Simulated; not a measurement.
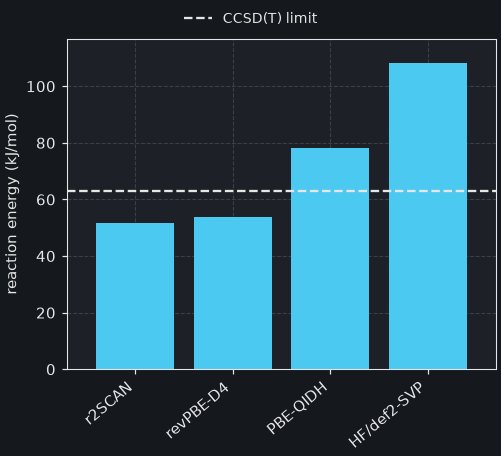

Electronic reaction energy of KLi ([Li][K]) + LiHO ([Li][OH]) → Li₂O ([Li][O][Li]) + KH ([KH]) (SMILES in brackets) at several levels (functionals in def2-TZVPP unless a basis is named), isolated molecules at PBE0-D4 triple-zeta geometries, minima by their frequencies, no zero-point or thermal terms. The line is frozen-core CCSD(T) at the basis limit (MP2 extrapolated from triple and quadruple zeta, plus CCSD(T) less MP2 in a smaller set). PBE-QIDH holds a correlation term that converges slowly with the basis, so part of the distance to the limit is basis error. No dispersion term is added to r2SCAN and PBE-QIDH. The distance of HF/def2-SVP to the limit includes basis error. The limit lies 16.4 kJ/mol from CCSD(T)/def2-TZVPP, so the line itself is uncertain by a part of that.

> What range do the values span, the line included?

From 51.7 kJ/mol (r2SCAN) to 108.2 kJ/mol (HF/def2-SVP).

> Give the values.

```
        level  kJ/mol  less CCSD(T) limit
       r2SCAN    51.7               −11.3
    revPBE-D4    53.9                −9.1
     PBE-QIDH    78.1                15.1
  HF/def2-SVP   108.2                45.2
CCSD(T) limit    63.0                 0.0
```

Caveats: no scalar relativity up to krypton; outer-core shells are correlated without core-valence functions, which makes the correlated values less sure.
